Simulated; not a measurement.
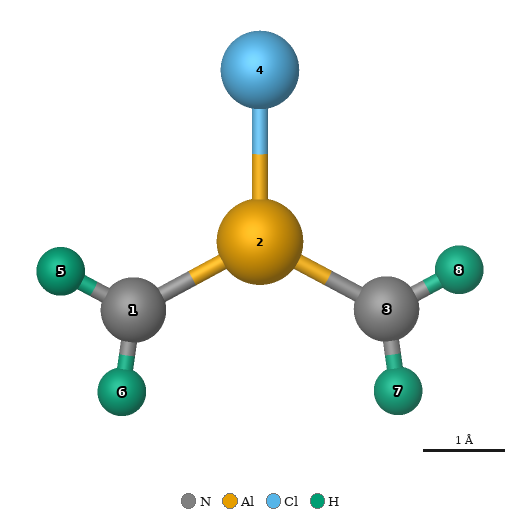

Fig. 1: The starting structure (ball-and-stick view, seen on its broad side; atoms are numbered from 1 in the order of the input). Sticks mark near contacts. Bond lengths as drawn: Al–Cl 2.12 Å, Al–N 1.78 Å and H–N 1.02 Å.

# Run report: AlN2H4Cl, nudged elastic band

- system: AlN2H4Cl
- method: RKS PBE/def2-SVP

It belongs to a series of runs on one base structure; here: band between the two ends. Figures and captions count atoms from 1; the log counts them from 0 in places.

Input file
```yaml
crystal:
  periodic: [false, false, false]
  atoms:
    - { symbol: "N", position_ang: [-0.496388, 1.503756, -0.174885] }
    - { symbol: Al, position_ang: [-0.220572, -0.239533, -0.379951] }
    - { symbol: "N", position_ang: [0.837158, -1.197984, 0.678284] }
    - { symbol: Cl, position_ang: [-1.207724, -1.230408, -1.975722] }
    - { symbol: H, position_ang: [-1.096012, 2.057125, -0.789373] }
    - { symbol: H, position_ang: [-0.094712, 2.097393, 0.552562] }
    - { symbol: H, position_ang: [1.376905, -0.846801, 1.470949] }
    - { symbol: H, position_ang: [0.993544, -2.200748, 0.562436] }
basis:
  gaussian: { orbitals: def2-SVP }
hamiltonian:
  xc: pbe
neb:
  order_check: false
  images: 9
  f_tol: 0.05
  max_iterations: 60
  final_atoms:
    - { symbol: "N", position_ang: [-0.496486, 1.502925, -0.17501369] }
    - { symbol: Al, position_ang: [-0.21987115, -0.24004791, -0.38243124] }
    - { symbol: "N", position_ang: [0.83790431, -1.19695981, 0.67726755] }
    - { symbol: Cl, position_ang: [-1.20470668, -1.23083779, -1.97956508] }
    - { symbol: H, position_ang: [-1.10216754, 2.05643179, -0.78336995] }
    - { symbol: H, position_ang: [-0.08916099, 2.09598249, 0.54974351] }
    - { symbol: H, position_ang: [0.99631558, -2.19955567, 0.56316361] }
    - { symbol: H, position_ang: [1.37037146, -0.8451381, 1.47450529] }
  initial_path:
    images:
      - { positions_ang: [[-0.496388, 1.503756, -0.174885], [-0.220572, -0.239533, -0.379951], [0.837158, -1.197984, 0.678284], [-1.207724, -1.230408, -1.975722], [-1.096012, 2.057125, -0.789373], [-0.094712, 2.097393, 0.552562], [1.376905, -0.846801, 1.470949], [0.993544, -2.200748, 0.562436]] }
      - { positions_ang: [[-0.40770122, 1.50888065, -0.19348055], [-0.23691724, -0.25532301, -0.38113831], [0.81122317, -1.24841553, 0.68919304], [-1.29833201, -1.22233598, -1.9478591], [-1.03500632, 2.04385731, -0.82157641], [-0.15306961, 2.05256243, 0.58009471], [1.29092348, -0.85487862, 1.50627498], [1.12107874, -2.08154725, 0.51279165]] }
      - { positions_ang: [[-0.31901444, 1.5140053, -0.21207611], [-0.25326247, -0.27111302, -0.38232562], [0.78528835, -1.29884706, 0.70010208], [-1.38894001, -1.21426395, -1.91999621], [-0.97400064, 2.03058961, -0.85377983], [-0.21142722, 2.00773187, 0.60762743], [1.20494196, -0.86295625, 1.54160097], [1.24861348, -1.9623465, 0.46314729]] }
      - { positions_ang: [[-0.23032767, 1.51912995, -0.23067166], [-0.26960771, -0.28690304, -0.38351293], [0.75935352, -1.34927859, 0.71101112], [-1.47954802, -1.20619193, -1.89213331], [-0.91299497, 2.01732192, -0.88598324], [-0.26978483, 1.9629013, 0.63516014], [1.11896045, -0.87103387, 1.57692695], [1.37614821, -1.84314575, 0.41350294]] }
      - { positions_ang: [[-0.14164089, 1.5242546, -0.24926721], [-0.28595294, -0.30269305, -0.38470024], [0.73341869, -1.39971012, 0.72192016], [-1.57015602, -1.19811991, -1.86427042], [-0.85198929, 2.00405422, -0.91818666], [-0.32814243, 1.91807073, 0.66269285], [1.03297893, -0.8791115, 1.61225293], [1.50368295, -1.723945, 0.36385859]] }
      - { positions_ang: [[-0.05295411, 1.52937925, -0.26786276], [-0.30229818, -0.31848306, -0.38588755], [0.70748387, -1.45014164, 0.7328292], [-1.66076403, -1.19004788, -1.83640752], [-0.79098361, 1.99078653, -0.95039007], [-0.38650004, 1.87324017, 0.69022556], [0.94699741, -0.88718912, 1.64757891], [1.63121769, -1.60474424, 0.31421424]] }
      - { positions_ang: [[-0.14166049, 1.5240884, -0.24929295], [-0.28581277, -0.30279603, -0.38519629], [0.73356796, -1.39950528, 0.72171687], [-1.56955256, -1.19820586, -1.86503904], [-0.8532204, 2.00391558, -0.91698605], [-0.32703223, 1.91778863, 0.66212915], [0.95686105, -1.14966243, 1.43069585], [1.57904845, -1.45282302, 0.54627245]] }
      - { positions_ang: [[-0.23036687, 1.51879755, -0.23072313], [-0.26932737, -0.287109, -0.38450503], [0.75965205, -1.34886891, 0.71060454], [-1.47834109, -1.20636384, -1.89367055], [-0.91545718, 2.01704463, -0.88358202], [-0.26756442, 1.9623371, 0.63403274], [0.96672468, -1.41213574, 1.21381279], [1.5268792, -1.30090179, 0.77833066]] }
      - { positions_ang: [[-0.31907324, 1.5135067, -0.21215332], [-0.25284196, -0.27142197, -0.38381376], [0.78573613, -1.29823255, 0.69949221], [-1.38712962, -1.21452183, -1.92230206], [-0.97769397, 2.03017369, -0.850178], [-0.20809661, 2.00688556, 0.60593633], [0.97658831, -1.67460905, 0.99692973], [1.47470995, -1.14898056, 1.01038887]] }
      - { positions_ang: [[-0.40777962, 1.50821585, -0.19358351], [-0.23635655, -0.25573494, -0.3831225], [0.81182022, -1.24759618, 0.68837988], [-1.29591815, -1.22267981, -1.95093357], [-1.03993075, 2.04330274, -0.81677397], [-0.1486288, 2.05143403, 0.57783992], [0.98645194, -1.93708236, 0.78004667], [1.42254071, -0.99705933, 1.24244708]] }
      - { positions_ang: [[-0.496486, 1.502925, -0.17501369], [-0.21987115, -0.24004791, -0.38243124], [0.83790431, -1.19695981, 0.67726755], [-1.20470668, -1.23083779, -1.97956508], [-1.10216754, 2.05643179, -0.78336995], [-0.08916099, 2.09598249, 0.54974351], [0.99631558, -2.19955567, 0.56316361], [1.37037146, -0.8451381, 1.47450529]] }
```

Run as:
```bash
dft run input.yaml --threads 1 --pin off --max-ram 2048MiB --backend cpu --events-out ev --progress --plain --runs-dir out
```

Log
```
Engine: dft, aarch64-unknown-linux-gnu
Functional definition: PBE
  parameter kappa = 0.804
  parameter beta = 0.06672455060314922
  exchange = pbe_x(kappa = kappa, mu = beta*pi^2/3)
  correlation = pbe_c(beta = beta)
964 factors; their error is unknown
mean field evaluation 1: about -22131.3203 eV, gradient 9.0e1 eV
mean field evaluation 2: about -22050.3837 eV, gradient 1.7e2 eV
mean field evaluation 4: about -22147.1662 eV, gradient 1.6e1 eV
mean field evaluation 8: about -22147.8296 eV, gradient 1.3e-1 eV
mean field evaluation 16: about -22147.7762 eV, gradient 1.7e-4 eV
mean field -22147.77619578 eV, -813.9157628930 hartree, gradient 3.0e-5 eV, S^2 0.000000; 0 other end points of the search recorded, 0 dependent functions left out
the calculation of the forces begins
reference -22147.77623245 eV, -813.9157642406 hartree; 24, 24 occupied and 60, 60 virtual orbitals, 964 factors
964 factors; their error is unknown
mean field evaluation 32: about -22147.7762 eV, gradient 1.1e-3 eV
mean field -22147.77622502 eV, -813.9157639675 hartree, gradient 3.1e-5 eV, S^2 0.000000; 0 other end points of the search recorded, 0 dependent functions left out
[... from here on the field's lines of each further geometry are left out, up to the last ...]
NEB iter   1: max|band force component| = 1.153e2 eV/Å  barrier→ = 26.3591 eV  barrier← = 26.3591 eV  Δτ_max = 0.2000 Å  (295 SCF iters)
NEB iter   2: max|band force component| = 7.823e1 eV/Å  barrier→ = 16.5398 eV  barrier← = 16.5398 eV  Δτ_max = 0.1992 Å  (269 SCF iters)
NEB iter   3: max|band force component| = 3.309e1 eV/Å  barrier→ = 6.9807 eV  barrier← = 6.9807 eV  Δτ_max = 0.1986 Å  (275 SCF iters)
NEB iter   4: max|band force component| = 2.015e1 eV/Å  barrier→ = 3.4596 eV  barrier← = 3.4597 eV  Δτ_max = 0.1919 Å  (275 SCF iters)
NEB iter   5: max|band force component| = 9.810e0 eV/Å  barrier→ = 1.1966 eV  barrier← = 1.1967 eV  Δτ_max = 0.1955 Å  (265 SCF iters)
NEB iter   6: max|band force component| = 4.559e0 eV/Å  barrier→ = 0.7477 eV  barrier← = 0.7478 eV  Δτ_max = 0.1095 Å  (255 SCF iters)
NEB iter   7: max|band force component| = 2.847e0 eV/Å  barrier→ = 0.4087 eV  barrier← = 0.4088 eV  Δτ_max = 0.2000 Å  (252 SCF iters)
NEB iter   8: max|band force component| = 6.264e0 eV/Å  barrier→ = 1.2187 eV  barrier← = 1.2188 eV  Δτ_max = 0.1031 Å  (260 SCF iters)
NEB iter   9: max|band force component| = 1.644e0 eV/Å  barrier→ = 0.1891 eV  barrier← = 0.1891 eV  Δτ_max = 0.1981 Å  (252 SCF iters)
NEB iter  10: max|band force component| = 6.078e-1 eV/Å  barrier→ = 0.2005 eV  barrier← = 0.2005 eV  Δτ_max = 0.1912 Å  (270 SCF iters)
NEB iter  11: max|band force component| = 6.551e-1 eV/Å  barrier→ = 0.1731 eV  barrier← = 0.1731 eV  Δτ_max = 0.0987 Å  (255 SCF iters)
NEB iter  12: max|band force component| = 3.423e-1 eV/Å  barrier→ = 0.1713 eV  barrier← = 0.1714 eV  CI = image 5  Δτ_max = 0.0372 Å  (241 SCF iters)
NEB iter  13: max|band force component| = 2.407e-1 eV/Å  barrier→ = 0.1698 eV  barrier← = 0.1699 eV  CI = image 5  Δτ_max = 0.0126 Å  (244 SCF iters)
NEB iter  14: max|band force component| = 5.776e-2 eV/Å  barrier→ = 0.1698 eV  barrier← = 0.1698 eV  CI = image 5  Δτ_max = 0.0059 Å  (240 SCF iters)
the calculation of the forces begins
reference -22147.76474297 eV, -813.9153420101 hartree; 24, 24 occupied and 60, 60 virtual orbitals, 964 factors
964 factors; their error is unknown
mean field -22147.60644500 eV, -813.9095246669 hartree, gradient 2.1e-5 eV, S^2 0.000000; 1 other end points of the search recorded, 0 dependent functions left out
the calculation of the forces begins
reference -22147.60648279 eV, -813.9095260557 hartree; 24, 24 occupied and 60, 60 virtual orbitals, 964 factors
NEB iter  15: max|band force component| = 7.742e-3 eV/Å  barrier→ = 0.1698 eV  barrier← = 0.1698 eV  CI = image 5  Δτ_max = 0.0000 Å  (457 SCF iters)
```

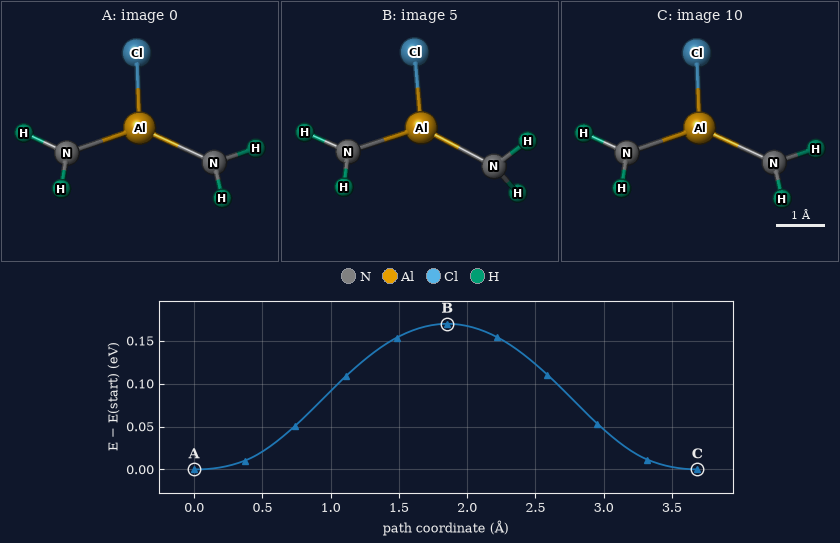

Fig. 2: Images of the last band (counted from 0; ball-and-stick, seen at a tilt) above the energy along the path; the line is a cubic interpolation that uses the forces. The highest image is number 5, 0.170 eV above the start and 0.170 eV above the end (the climbing image); start and end have the same energy. The path is 3.69 Å long. The band converged in 15 iterations.

```
Total energy: -22147.60648279 eV, -813.9095260557 hartree
Atom 0 at    -0.412216     1.519796    -0.286877 Å, force    -0.002676    -0.000290    -0.002628 eV/Å
Atom 1 at    -0.250064    -0.245385    -0.299962 Å, force     0.004518     0.002533    -0.001614 eV/Å
Atom 2 at     0.909610    -1.063423     0.808168 Å, force    -0.001966    -0.003315     0.005781 eV/Å
Atom 3 at    -1.502848    -1.259481    -1.691906 Å, force    -0.001407    -0.001624    -0.000670 eV/Å
Atom 4 at    -1.043902     2.059444    -0.881507 Å, force     0.000598     0.000765     0.001320 eV/Å
Atom 5 at     0.124093     2.136567     0.326587 Å, force     0.000849    -0.001033     0.001069 eV/Å
Atom 6 at     0.543857    -1.659952     1.557704 Å, force     0.000986     0.001359    -0.000194 eV/Å
Atom 7 at     1.723668    -1.544765     0.412091 Å, force    -0.000902     0.001605    -0.003065 eV/Å
Dipole moment:     0.224973     0.174342     0.249700 e Å
this run last wrote the band of iteration 15 to [file]
```

The last band as extended XYZ (Å, eV, eV/Å)
```
8
Properties=species:S:1:pos:R:3:forces:R:3 image=0 energy=-22147.77620
N    -0.4964    1.5038   -0.1749    0.0008   0.0032   0.0013
Al   -0.2206   -0.2395   -0.3800   -0.0004  -0.0014  -0.0034
N     0.8372   -1.1980    0.6783    0.0028  -0.0004   0.0013
Cl   -1.2077   -1.2304   -1.9757   -0.0005  -0.0009  -0.0011
H    -1.0960    2.0571   -0.7894   -0.0017  -0.0004   0.0018
H    -0.0947    2.0974    0.5526    0.0014  -0.0006  -0.0010
H     1.3769   -0.8468    1.4709   -0.0021  -0.0008  -0.0004
H     0.9935   -2.2007    0.5624   -0.0002   0.0013   0.0016
8
Properties=species:S:1:pos:R:3:forces:R:3 image=1 energy=-22147.76604
N    -0.4911    1.5031   -0.1779   -0.0023  -0.0002   0.0020
Al   -0.2245   -0.2421   -0.3786    0.0011   0.0001  -0.0025
N     0.8423   -1.1932    0.6783   -0.0077  -0.0047   0.0001
Cl   -1.2298   -1.2317   -1.9644    0.0126   0.0001  -0.0100
H    -1.1727    2.0399   -0.7170    0.0008   0.0003   0.0001
H     0.0416    2.1234    0.4341   -0.0102  -0.0019   0.0122
H     1.1824   -0.9099    1.5986    0.0371   0.0246  -0.0160
H     1.1440   -2.1467    0.4713   -0.0314  -0.0183   0.0141
8
Properties=species:S:1:pos:R:3:forces:R:3 image=2 energy=-22147.72520
N    -0.4803    1.5060   -0.1923   -0.0103  -0.0015   0.0080
Al   -0.2282   -0.2435   -0.3642    0.0030   0.0003  -0.0087
N     0.8812   -1.1659    0.6805   -0.0217  -0.0190  -0.0066
Cl   -1.2906   -1.2301   -1.9167    0.0326   0.0029  -0.0302
H    -1.1727    2.0401   -0.7205   -0.0092  -0.0016   0.0158
H     0.0981    2.1326    0.3699   -0.0072  -0.0019   0.0116
H     0.9671   -1.0520    1.6919    0.0747   0.0757  -0.0070
H     1.3176   -2.0445    0.3956   -0.0618  -0.0550   0.0170
8
Properties=species:S:1:pos:R:3:forces:R:3 image=3 energy=-22147.66737
N    -0.4627    1.5111   -0.2198   -0.0139  -0.0018   0.0084
Al   -0.2298   -0.2436   -0.3437    0.0047  -0.0002  -0.0102
N     0.9255   -1.1179    0.7062   -0.0093  -0.0158  -0.0137
Cl   -1.3592   -1.2345   -1.8489    0.0330   0.0046  -0.0334
H    -1.1435    2.0464   -0.7618   -0.0152  -0.0019   0.0219
H     0.1153    2.1348    0.3466   -0.0014  -0.0013   0.0058
H     0.7745   -1.2453    1.7097    0.0570   0.0851   0.0218
H     1.4720   -1.9082    0.3559   -0.0548  -0.0687  -0.0006
8
Properties=species:S:1:pos:R:3:forces:R:3 image=4 energy=-22147.62262
N    -0.4396    1.5159   -0.2529   -0.0120  -0.0003   0.0014
Al   -0.2364   -0.2442   -0.3207    0.0066   0.0013  -0.0065
N     0.9366   -1.0772    0.7563    0.0068  -0.0100  -0.0058
Cl   -1.4309   -1.2460   -1.7707    0.0200   0.0021  -0.0180
H    -1.0996    2.0527   -0.8186   -0.0116   0.0013   0.0149
H     0.1218    2.1359    0.3341    0.0010  -0.0024   0.0022
H     0.6308   -1.4550    1.6582    0.0179   0.0497   0.0247
H     1.6096   -1.7393    0.3585   -0.0288  -0.0415  -0.0129
8
Properties=species:S:1:pos:R:3:forces:R:3 image=5 energy=-22147.60645
N    -0.4122    1.5198   -0.2869   -0.0027  -0.0003  -0.0026
Al   -0.2501   -0.2454   -0.3000    0.0045   0.0025  -0.0016
N     0.9096   -1.0634    0.8082   -0.0020  -0.0033   0.0058
Cl   -1.5028   -1.2595   -1.6919   -0.0014  -0.0016  -0.0007
H    -1.0439    2.0594   -0.8815    0.0006   0.0008   0.0013
H     0.1241    2.1366    0.3266    0.0008  -0.0010   0.0011
H     0.5439   -1.6600    1.5577    0.0010   0.0014  -0.0002
H     1.7237   -1.5448    0.4121   -0.0009   0.0016  -0.0031
8
Properties=species:S:1:pos:R:3:forces:R:3 image=6 energy=-22147.62208
N    -0.4262    1.5171   -0.2715    0.0036  -0.0037  -0.0111
Al   -0.2490   -0.2468   -0.3078   -0.0042   0.0013   0.0045
N     0.8655   -1.0832    0.8275   -0.0054  -0.0084   0.0041
Cl   -1.4607   -1.2579   -1.7368   -0.0205  -0.0020   0.0181
H    -1.0226    2.0607   -0.8981    0.0142   0.0052  -0.0101
H     0.0310    2.1250    0.4109    0.0016  -0.0014   0.0011
H     0.5265   -1.8795    1.3756   -0.0032  -0.0391  -0.0334
H     1.8277   -1.2926    0.5445    0.0139   0.0481   0.0268
8
Properties=species:S:1:pos:R:3:forces:R:3 image=7 energy=-22147.66564
N    -0.4502    1.5130   -0.2362    0.0146   0.0007  -0.0086
Al   -0.2408   -0.2463   -0.3326   -0.0119  -0.0016   0.0030
N     0.8294   -1.1315    0.7958   -0.0086  -0.0251  -0.0083
Cl   -1.3806   -1.2445   -1.8253   -0.0370  -0.0073   0.0273
H    -1.0111    2.0681   -0.8849    0.0211   0.0070  -0.0148
H    -0.0860    2.1001    0.5166    0.0044  -0.0014  -0.0023
H     0.5825   -2.0613    1.1438    0.0237  -0.0457  -0.0683
H     1.8490   -1.0547    0.7671   -0.0062   0.0733   0.0721
8
Properties=species:S:1:pos:R:3:forces:R:3 image=8 energy=-22147.72280
N    -0.4661    1.5090   -0.2128    0.0115  -0.0001  -0.0078
Al   -0.2354   -0.2461   -0.3549   -0.0104   0.0008  -0.0023
N     0.8274   -1.1730    0.7333    0.0049  -0.0203  -0.0198
Cl   -1.3227   -1.2457   -1.8820   -0.0350  -0.0108   0.0269
H    -1.0032    2.0719   -0.8748    0.0178   0.0054  -0.0061
H    -0.1660    2.0807    0.5787    0.0116   0.0028  -0.0054
H     0.6969   -2.1680    0.9250    0.0410  -0.0336  -0.0679
H     1.7612   -0.8861    1.0318   -0.0415   0.0559   0.0824
8
Properties=species:S:1:pos:R:3:forces:R:3 image=9 energy=-22147.76471
N    -0.4749    1.5071   -0.1932    0.0020   0.0007  -0.0035
Al   -0.2314   -0.2439   -0.3711   -0.0036  -0.0010   0.0004
N     0.8357   -1.1938    0.6866    0.0036  -0.0024  -0.0081
Cl   -1.2764   -1.2442   -1.9243   -0.0131  -0.0061   0.0101
H    -1.0080    2.0761   -0.8531    0.0013   0.0006   0.0015
H    -0.1687    2.0774    0.5968    0.0148   0.0030  -0.0064
H     0.8393   -2.2146    0.7199    0.0259  -0.0065  -0.0326
H     1.5765   -0.8213    1.2827   -0.0311   0.0116   0.0387
8
Properties=species:S:1:pos:R:3:forces:R:3 image=10 energy=-22147.77623
N    -0.4965    1.5029   -0.1750    0.0000   0.0008  -0.0001
Al   -0.2199   -0.2400   -0.3824    0.0001   0.0002   0.0006
N     0.8379   -1.1970    0.6773    0.0000  -0.0005  -0.0001
Cl   -1.2047   -1.2308   -1.9796   -0.0008  -0.0008  -0.0009
H    -1.1022    2.0564   -0.7834    0.0000  -0.0006  -0.0001
H    -0.0892    2.0960    0.5497    0.0003   0.0006   0.0003
H     0.9963   -2.1996    0.5632    0.0003   0.0002  -0.0008
H     1.3704   -0.8451    1.4745    0.0000   0.0001   0.0012
```

Results in brief

| quantity | value |
| --- | --- |
| outcome | converged |
| highest image above the start | 0.170 eV |
| highest image above the end | 0.170 eV |
| hardware | 1 thread of Arm Neoverse V1, 24 GiB of memory available, shared host |
| wall time | 5.2 min |
| peak memory | 0.12 GiB |

Notes

Whether the highest image is a saddle point, and of what order, was not checked.
